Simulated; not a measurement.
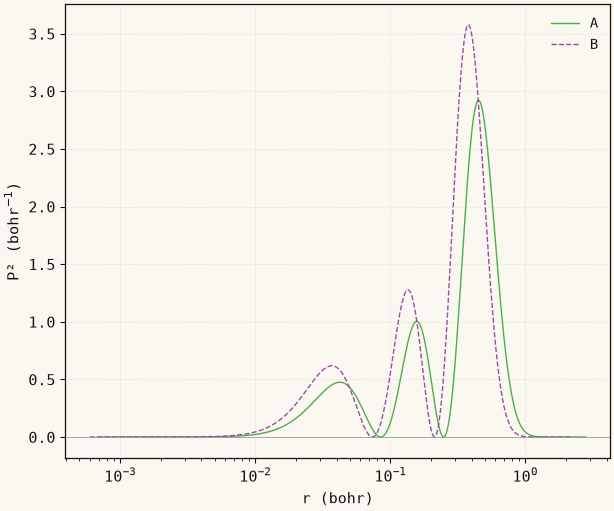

Two nuclei with the same 53 electrons, [Kr] 4d10 4f7 (high spin), were computed: Po³¹⁺; W²¹⁺. Method: non-relativistic Kohn-Sham, r2SCAN, spin-polarised, spherical densities, point nucleus; computed with the in-house radial solver.

The plot shows P² of the 4p down orbital in both runs.

Assign A and B.

A is W²¹⁺ (⟨r⟩ = 0.477 bohr, eigenvalue −937.3 eV); B is Po³¹⁺ (⟨r⟩ = 0.395 bohr, eigenvalue −1623 eV). The larger nuclear charge pulls the orbital in.

Time and hardware: of two timed runs behind this, the shorter took 0.14 s of wall time and the longer 0.15 s, on one thread (processor not recorded).
